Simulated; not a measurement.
## What other settings do to the phonons of CuSb2 (built on the sites of a database entry of Sb2Au)

Aim: a phonon run on CuSb2 (built on the sites of a database entry of Sb2Au) at the usual settings, then tests of other inputs against it.

Calculated with an electronic-structure code; DFT PBEsol, scalar-relativistic, plane waves, PAW.

The structure was built from a prototype and need not be the compound's stable phase.

## (1) The structure

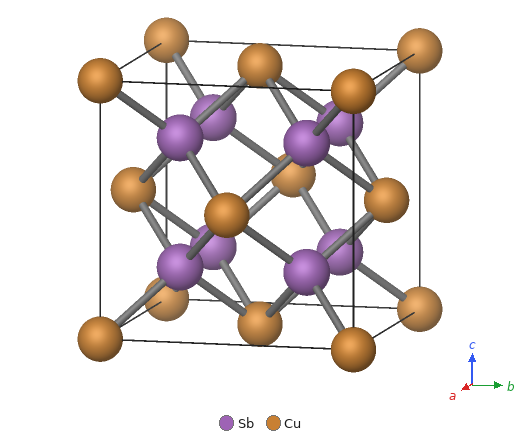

Start, viewed slightly off an axis; antimony purple, copper orange. This picture shows the conventional cell, with its axes. Some periodic images of atoms are drawn too.

## (2) Modes at Γ

The cell comes from relaxations at this level that are not shown. The zone centre comes first: it holds the modes that light can see, as far as symmetry allows. No field response is asked, since the mesh shows no gap.

File input.yaml:

```yaml
crystal:
  lattice:
    - [0.0, 3.249515603, 3.249515603]
    - [3.249515603, 0.0, 3.249515603]
    - [3.249515603, 3.249515603, 0.0]
  atoms:
    - { symbol: Sb, position: [0.25, 0.25, 0.25] }
    - { symbol: Sb, position: [0.75, 0.75, 0.75] }
    - { symbol: Cu, position: [0.0, 0.0, 0.0] }
kpoints:
  mp_grid: { grid: [10, 10, 10] }
hamiltonian:
  xc: pbesol
scf:
  occupations: { method: methfessel_paxton, width: 0.15 }
output:
  eigenvalues: true
phonons:
  method: dfpt
```

Started as:

```console
$ dft run input.yaml --threads 4 --pin off --max-ram 7168MiB --backend cpu --events-out ev --progress --plain --runs-dir out
```

Numbers of over 12 decimals in the logs are rounded to 6 here.

The log of the run:

```text
zone centre: on kpoints.mp_grid the ground state, and the responses unless they are solved on pairs of k-points, stand on 102 of the mesh's 1000 k-points, reduced under 8 symmetry operations, with k and −k counted as one. Each operation leaves every solved displacement unchanged or reverses it
Engine: dft, aarch64-unknown-linux-gnu
Pseudopotentials: kind: paw
Pseudopotential: Sb, paw, valence charge 15, recommended cutoff 420 eV (normal), Sb.paw
Pseudopotential: Cu, paw, valence charge 19, recommended cutoff 420 eV (normal), Cu.paw
Functional definition: PBEsol
  exchange = pbesol_x
  correlation = pbesol_c
Crystal: 3 atoms, lattice volume = 68.626 Å³
Basis set: ecut = 420 eV, 1363 PW (Γ), exchange–correlation on 64×64×64 points (8 copies of the dense FFT grid, shifted against one another)
Bands: 30, of which v1, the nominal top of the filled ones, is band 25 counted from 1 (24 counted from 0)
Symmetry: 48 space group operations
k-points: 102 of 1000 (irreducible under 8 space group operations, time reversal used)
Non-local potential: Sb, projectors of the file, l = 0: 2, l = 1: 2, l = 2: 2, l = 3: 2
Non-local potential: Cu, projectors of the file, l = 0: 3, l = 1: 2, l = 2: 3, l = 3: 1
PAW form: soft (Blöchl's): semilocal exchange-correlation on the pseudo side does not see the compensation charge
PAW frozen core: Sb, regenerated for the run's functional, and the local potential with it (the file was generated under x = pbe(κ = 0.804, μ = 0.219515), c = pbe(β = 0.066725))
PAW frozen core: Cu, regenerated for the run's functional, and the local potential with it (the file was generated under x = pbe(κ = 0.804, μ = 0.219515), c = pbe(β = 0.066725))
PAW one-centre angular grid: Sb, 590 points (default); XC on 64 Gauss nodes
PAW one-centre angular grid: Cu, 590 points (default); XC on 64 Gauss nodes
Initial density: superposition of atomic densities (neutral atoms: chi_scale 0, normalization atom), corrected by the library's trained network
Initial wavefunctions: pseudopotential atomic-orbital guess
Functional: x = pbesol(κ = 0.804, μ = 0.123457), c = pbesol(β = 0.046)
SCF iter   1: F=—  HF=-19404.544082 eV  |F-HF|=—  |Δ(HF+E_count)|=         —  Δρ=1.04e-2  dr2=4.96e-2  ethr=1.77e-3  ⟨swp⟩=6.1  Hψ=12782  notcnv=0
preconditioner: auto → Kerker (q_TF=auto, 2.579 Å⁻¹)  [metal: Δε(μ)=0.074 eV  Ē_g=8.085 eV  σ=0.150 eV  W_gap=0.38  n_scr=14 (ndim 8)  ℏωp=20.5 eV  f_vac=0.036  D(μ)=1.01/eV (n_scr^D=0)]
SCF iter   2: F=—  HF=-19404.546202 eV  |F-HF|=—  |Δ(HF+E_count)|=   2.12e-3  S|Δr|=    0.00e0  Δρ=1.04e-2  dr2=4.19e-2  ethr=1.01e-4  ⟨swp⟩=2.0  Hψ=6785  notcnv=0  defer=58
preconditioner: auto → none  [insulator: Δε(μ)=0.131 eV  Ē_g=8.217 eV  σ=0.150 eV  W_gap=0.63  n_scr=14 (ndim 8)  ℏωp=20.5 eV  f_vac=0.036  D(μ)=0.72/eV (n_scr^D=0)  ε∞_Penn≈7.2]
SCF iter   3: F=—  HF=-19404.535686 eV  |F-HF|=—  |Δ(HF+E_count)|=   1.05e-2  S|Δr|=    0.00e0  Δρ=6.47e-4  dr2=1.15e-4  ethr=8.55e-5  ⟨swp⟩=2.0  Hψ=3866  notcnv=0  defer=58
SCF iter   4: F=—  HF=-19404.535717 eV  |F-HF|=—  |Δ(HF+E_count)|=   3.16e-5  S|Δr|=    0.00e0  Δρ=1.45e-4  dr2=7.78e-6  ethr=2.34e-7  ⟨swp⟩=2.2  Hψ=5181  notcnv=0  defer=58
SCF iter   5: F=—  HF=-19404.535712 eV  |F-HF|=—  |Δ(HF+E_count)|=   5.01e-6  S|Δr|=    0.00e0  Δρ=2.11e-4  dr2=2.32e-5  ethr=1.59e-8  ⟨swp⟩=2.0  Hψ=5059  notcnv=0  defer=58
SCF iter   6: F=—  HF=-19404.535712 eV  |F-HF|=—  |Δ(HF+E_count)|=   2.21e-7  S|Δr|=    0.00e0  Δρ=3.07e-5  dr2=5.19e-7  ethr=1.59e-8  ⟨swp⟩=2.0  Hψ=3851  notcnv=0  defer=58
SCF iter   7: F=—  HF=-19404.535714 eV  |F-HF|=—  |Δ(HF+E_count)|=   1.55e-6  S|Δr|=    0.00e0  Δρ=5.40e-6  dr2=1.60e-8  ethr=1.06e-9  ⟨swp⟩=2.0  Hψ=3613  notcnv=0  defer=58
SCF iter   8: F=—  HF=-19404.535714 eV  |F-HF|=—  |Δ(HF+E_count)|=   1.51e-9  S|Δr|=    0.00e0  Δρ=7.71e-7  dr2=3.26e-10  ethr=3.26e-11  ⟨swp⟩=2.0  Hψ=3719  notcnv=0  defer=58
SCF iter   9: F=-19404.535714 eV  HF=-19404.535714 eV  |F-HF|=1.09e-11  |Δ(HF+E_count)|=  1.09e-11  S|Δr|=    0.00e0  Δρ=5.28e-8  dr2=1.17e-12  ethr=1.00e-12  ⟨swp⟩=8.0  Hψ=17756  notcnv=0
SCF 1 converged in 9 iterations: F = -19404.535714 eV  dr2 = 1.17e-12
  greatest PAW one-centre occupation: 1.000 electrons in one spin orbital (limit 2), on the Cu atom at site 2 (counted from 0), in its partial waves of l = 0
DFPT response loops at Γ: preconditioner auto → Kerker (q_TF=auto, 2.579 Å⁻¹) (partly filled bands, converged f_vac=0.038); β = 1.00, the filter's whole step (`scf.mixing.beta` (0.50) is not read by the response loops under this deck's `scf.mixing.preconditioner`; to damp them name `kerker` or `kerker_dos`, under which they read `scf.mixing.beta`, and type it under 1.00, their step now; both keys bind the ground state too); Broyden in place of MSR1
SCF converged after 9 iterations
Stability not checked: this state was not tested for a lower state beside it, because cold or Methfessel-Paxton smearing, or corrected tetrahedra, fill the levels in a way that the test cannot read (fill_not_monotonic; see scf.lower_state_search)
Free energy (F): -19404.535714 eV
Harris-Foulkes:  -19404.535714 eV  (|F-HF|=1.09e-11)
Internal energy: -19404.538543 eV  (E = F + TS)
E sigma→0 (E₀):  -19404.536421 eV
Entropy (-TS):   0.002829 eV (0.943 meV/atom)
Fermi energy:    11.977554 eV
--- Per-component energies (eV) ---
  E_band       = -741.706688
  E_kinetic    = 715.692103
  E_local      = -8324.002237  (includes V_loc(G=0)·N_el)
  E_nonlocal   = 1123.465405
  E_hartree    = 3747.336810
  E_xc         = -364.138911
  E_vxc        = -308.739057  (∫ρ·V_xc dr)
  E_paw        = -10628.447751  (= ΣΔE_a)
  E_vpaw       = -1442.796855  (= ΣTr[D̂ρ^β])
  E_aug_tail   = 0.000235  (compensation charges beyond the density's cutoff)
  E_ewald      = -5675.314113
  E_core_change = 0.869916  (= ΣΔE_core)
  E_smearing   = 0.002829  (= −TS)
  E_closure    = -0.000000  (closes the sum)
  Σ components = -19404.535714   (vs F -19404.535714, Δ=0.00e0)
--- Band table (eV; the first three rows and the last of 102) ---
  k-point 0: bands = [... 21 lower, 11.1606, 11.1606, 11.1606, 12.9256, 12.9256, 12.9256, 14.9937, 15.0129, ... 1 higher]
  k-point 1: bands = [... 21 lower, 10.6822, 11.0320, 11.0320, 12.7319, 12.8246, 12.8246, 14.8806, 15.1184, ... 1 higher]
  k-point 2: bands = [... 21 lower, 9.8823, 10.7323, 10.7323, 12.3287, 12.4896, 12.4896, 15.0356, 15.6289, ... 1 higher]
  k-point 101: bands = [... 21 lower, 8.6456, 8.9183, 10.5637, 12.4074, 14.2164, 16.2233, 16.2572, 16.7008, ... 1 higher]
--- Phonons (Γ-DFPT): 2 representative perturbations + reference, on 102 of 1000 k-points (Σ response iterations 6) ---
  k mesh reduced under 8 symmetry operations, with k and −k counted as one. Each operation leaves every solved displacement unchanged or reverses it
  ASR residual: 1.025e-4 → 0.000e0 eV/Å²; symmetrization residual: 3.803e-6 eV/Å²
  ASR residual per site (eV/Å²): 1.96e-5 1.96e-5 1.03e-4
  Γ frequencies (cm⁻¹): 0.00 0.00 0.00 105.40 105.40 105.40 118.22 118.22 118.22
  non-analytic LO–TO correction: not included (Born effective charges unavailable; polar crystals: no LO–TO splitting at Γ)
```

Elapsed: 21 s, on 4 threads of Arm Neoverse V1, shared host; peak memory 0.99 GiB.

The column dr2 measures how far the density is from self-consistency, as an energy; F and HF (Harris–Foulkes) agree once it is small.

Numbers from this step:

- volume per atom: 22.88 Å³
- gap on the k-mesh: 0 eV
- sum-rule residual before enforcement: 1.03e-4 eV/Å²
- point group: m-3m
- highest optical mode at the zone centre (no LO-TO term): 118.2 cm⁻¹
- lowest optical zone-centre mode: 105.4 cm⁻¹

Patterns of degenerate modes are one choice out of their space. Modes at Γ, with each element's share of the kinetic energy:

| mode | frequency (cm⁻¹) | symmetry | Sb % | Cu % |
| --- | --- | --- | --- | --- |
| 1 | 0.0 | acoustic | 79 | 21 |
| 2 | 0.0 | acoustic | 79 | 21 |
| 3 | 0.0 | acoustic | 79 | 21 |
| 4 | 105.4 | T1u | 21 | 79 |
| 5 | 105.4 | T1u | 21 | 79 |
| 6 | 105.4 | T1u | 21 | 79 |
| 7 | 118.2 | T2g | 100 | 0 |
| 8 | 118.2 | T2g | 100 | 0 |
| 9 | 118.2 | T2g | 100 | 0 |

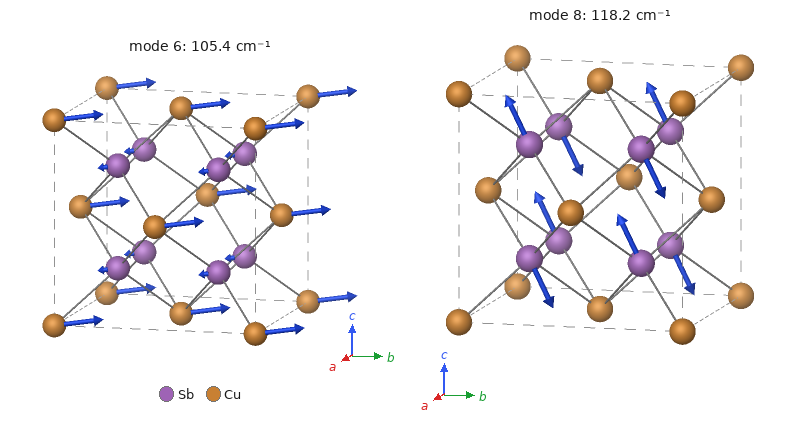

Displacement patterns of modes 6 and 8 at Γ; arrows are exaggerated. Some periodic images of atoms are drawn too.

Before it was imposed, the acoustic sum rule was missed by 1.0e-4 eV/Å². Small misses are needed for a sound result but don't prove that mesh and cutoff are converged. The lowest optical mode is real, 105 cm⁻¹.

## (3) Response at finite wavevector

Stability and thermal properties need the whole zone. Linear response on a 2×2×2 q mesh gives force constants as far as a supercell of that size would.

input.yaml: that of step 2 with these lines changed.

```diff
@@ -19 +19,8 @@
   method: dfpt
+  qmesh: [2, 2, 2]
+  temperatures: { t_max: 1000, t_step: 50 }
+  qpath:
+    path:
+      - [[0.0, 0.0, 0.0], [0.5, 0.0, 0.5], [0.625, 0.25, 0.625]]
+      - [[0.375, 0.375, 0.75], [0.0, 0.0, 0.0], [0.5, 0.5, 0.5], [0.5, 0.25, 0.75], [0.5, 0.0, 0.5]]
+    npoints: 10
```

The log of the run:

```text
[...]
Crystal: 3 atoms, lattice volume = 68.626 Å³
Basis set: ecut = 420 eV, 1363 PW (Γ), exchange–correlation on 64×64×64 points (8 copies of the dense FFT grid, shifted against one another)
Bands: 30, of which v1, the nominal top of the filled ones, is band 25 counted from 1 (24 counted from 0)
Symmetry: 48 space group operations
k-points: 47 of 1000
[...]
SCF iter   1: F=—  HF=-19404.544061 eV  |F-HF|=—  |Δ(HF+E_count)|=         —  Δρ=1.05e-2  dr2=4.97e-2  ethr=1.77e-3  ⟨swp⟩=6.0  Hψ=5833  notcnv=0
[...]
SCF iter   9: F=-19404.535714 eV  HF=-19404.535714 eV  |F-HF|=1.46e-11  |Δ(HF+E_count)|=  7.28e-12  S|Δr|=    0.00e0  Δρ=5.02e-8  dr2=1.04e-12  ethr=1.00e-12  ⟨swp⟩=7.7  Hψ=8105  notcnv=0
SCF 1 converged in 9 iterations: F = -19404.535714 eV  dr2 = 1.04e-12
[...]
phonons: the bands overlap, so this run is a metal and interpolates without the dipole-dipole term. If the crystal is really an insulator or semiconductor, its LO-TO splitting is missing
NSCF: frozen V_eff on 47 k-points
WARN: eigensolver did not converge (k=28): 1 band(s) unlocked after 20 sweeps at ethr=2.02e-12 eV (storage-precision floor; scheduled 1.00e-12 eV) (lowest unlocked band 29, counted from 0; max residual 3.28e-6 eV among the unlocked bands, 3.28e-6 eV over every band; other slots of this pass that fall short are told together in one closing line; warning suppressed until the next SCF loop or pass starts)
[...]
DFPT response loops at q = (0, 0, 0) (fractional): preconditioner auto → Kerker (q_TF=auto, 2.579 Å⁻¹) (partly filled bands, converged f_vac=0.038); β = 1.00, the filter's whole step (`scf.mixing.beta` (0.50) is not read by the response loops under this deck's `scf.mixing.preconditioner`; to damp them name `kerker` or `kerker_dos`, under which they read `scf.mixing.beta`, and type it under 1.00, their step now; both keys bind the ground state too); Broyden in place of MSR1
[...]
SCF converged after 9 iterations
[...]
Free energy (F): -19404.535714 eV
[...]
Internal energy: -19404.538543 eV  (E = F + TS)
E sigma→0 (E₀):  -19404.536421 eV
Entropy (-TS):   0.002829 eV (0.943 meV/atom)
Fermi energy:    11.977554 eV
[...]
--- Band table (eV; the first three rows and the last of 47) ---
  k-point 0: bands = [... 21 lower, 11.1606, 11.1606, 11.1606, 12.9256, 12.9256, 12.9256, 14.9937, 15.0129, ... 1 higher]
  k-point 1: bands = [... 21 lower, 10.6822, 11.0320, 11.0320, 12.7319, 12.8246, 12.8246, 14.8806, 15.1184, ... 1 higher]
  k-point 2: bands = [... 21 lower, 9.8823, 10.7323, 10.7323, 12.3287, 12.4896, 12.4896, 15.0356, 15.6289, ... 1 higher]
  k-point 46: bands = [... 21 lower, 8.6456, 8.9183, 10.5637, 12.4074, 14.2164, 16.2233, 16.2572, 16.7008, ... 1 higher]
--- Phonons (Γ-DFPT): 2 representative perturbations + reference (Σ response iterations 6) ---
  ASR residual: 1.011e-4 → 0.000e0 eV/Å²; symmetrization residual: 3.191e-6 eV/Å²
  ASR residual per site (eV/Å²): 1.91e-5 1.91e-5 1.01e-4
  Γ frequencies (cm⁻¹): 0.00 0.00 0.00 105.40 105.40 105.40 118.22 118.22 118.22
--- Phonons (arbitrary-q DFPT): 3 irreducible q on the 2×2×2 mesh ---
  q = [0.0000, 0.0000, 0.0000] (star 1, of the zone-centre solve; hermiticity 1.75e-6, symmetrization 1.02e-11): -0.00 0.00 0.00 105.40 105.40 105.40 118.22 118.22 118.22
  q = [0.0000, 0.0000, -0.5000] (star 4, 2 solved perturbations on 282 of 1000 k-point pairs; hermiticity 6.04e-6, symmetrization 5.07e-6): 51.79 51.79 72.18 90.50 90.50 112.58 120.20 123.68 123.68
  q = [0.0000, -0.5000, -0.5000] (star 3, 4 solved perturbations in 546 linear systems a pass and spin channel, the states on 171 of 1000 k-point pairs; hermiticity 7.74e-6, symmetrization 2.07e-8): 55.56 55.56 66.71 71.01 71.01 93.96 116.56 116.56 119.23
  sum rule: each row above includes the acoustic sum rule's correction from the zone centre's row sums; it moved no ω² by more than (0.66 cm⁻¹)²
  mesh force constants: q→R imaginary residual 3.11e-17; ASR residual 1.011e-4 → 0.000e0 eV/Å²; symmetrization residual 1.332e-15 eV/Å²
  interpolated dispersion: 62 rows × 9 modes
  density of states and harmonic sums: on the 16×16×16 q-mesh, interpolated from the force constants of a 2×2×2 supercell (no non-analytic term)
  largest difference from the sums on the solved wave vectors: F 9.59e-2 eV, S 1.28e-4 and C_V 3.23e-5 eV/K
  zero-point energy: 0.049723 eV/cell   skipped modes (ω ≤ 0): 3   left out of the sums: 8.14e-5 of the cell's modes: C_V's classical limit lies that fraction below 3 k_B per atom; for a crystal, a wire or a layer, F and S can be off by more, and a phonons.interpolated_qmesh denser along its periods is the remedy for the sampling
```

The job ended after 1.7 min (4 threads; peak memory 1.7 GiB).

Numbers from this step:

```
sum-rule residual before enforcement                    : 1.01e-4 eV/Å²
lowest frequency on the path                            : 0 cm⁻¹
highest frequency on the path or at a solved wavevector : 127.1 cm⁻¹
mean frequency                                          : 89.1 cm⁻¹
Debye temperature (second moment)                       : 173 K
logarithmic mean frequency                              : 84.1 cm⁻¹
lowest mode on the q mesh (acoustic modes at Γ apart)   : 51.79 cm⁻¹
zero-point energy per atom                              : 16.57 meV
heat capacity at 300 K                                  : 24.53 J/(mol atoms K)
vibrational entropy at 300 K                            : 47.78 J/(mol atoms K)
```

Frequencies (cm⁻¹) solved at each irreducible wavevector; negative means imaginary. Frequencies by wavevector, by row:

| q in reciprocal lattice units | star | mode 1 | mode 2 | mode 3 | mode 4 | mode 5 | mode 6 | mode 7 | mode 8 | mode 9 |
| --- | --- | --- | --- | --- | --- | --- | --- | --- | --- | --- |
| 0 0 0 | 1 | 0 | 0 | 0 | 105.4 | 105.4 | 105.4 | 118.2 | 118.2 | 118.2 |
| 0 0 -0.5 | 4 | 51.8 | 51.8 | 72.2 | 90.5 | 90.5 | 112.6 | 120.2 | 123.7 | 123.7 |
| 0 -0.5 -0.5 | 3 | 55.6 | 55.6 | 66.7 | 71 | 71 | 94 | 116.6 | 116.6 | 119.2 |

Symmetry leaves 3 wavevectors to solve. The lowest mode among them, the acoustic zeros apart, lies at q = (0, 0, -0.5) and is real, 51.8 cm⁻¹.

## (4) Test: Raman on, field off

The change under test: Raman on, field off. Against the base run the input also has no q mesh and a cap on SCF iterations.

input.yaml, the sections that differ from step 3:

```yaml
scf:
  occupations: { method: methfessel_paxton, width: 0.15 }
  max_iter: 50
phonons:
  method: dfpt
  raman: true
  dielectric: false
# crystal, kpoints, hamiltonian, output: as in step 3
```

The log of the run:

```text
Error: invalid value for `phonons.raman`: set without dielectric: true under method: dfpt — Raman tensors are formed of the response to a field; remove raman, or set dielectric: true
```

Run time: 0.01 s. Hardware: 4 threads; peak memory 0.15 GiB.

The input was rejected at the start.

The program's message: “Error: invalid value for `phonons.raman`: set without dielectric: true under method: dfpt — Raman tensors are formed of the response to a field; remove raman, or set dielectric: true”

The fault put into the input: Raman tensors without the field response.

[end of part 1 of 2]

[Logs are printed without paths, hosts, clocks, repeated set-up lines and the standing remarks that a program may print on its own settings, such as how far it seeks lower states.]

[Hosts, paths, dates, database ids (printed as entryN), source tags and the programs' standing remarks are cut or masked in the printed files.]
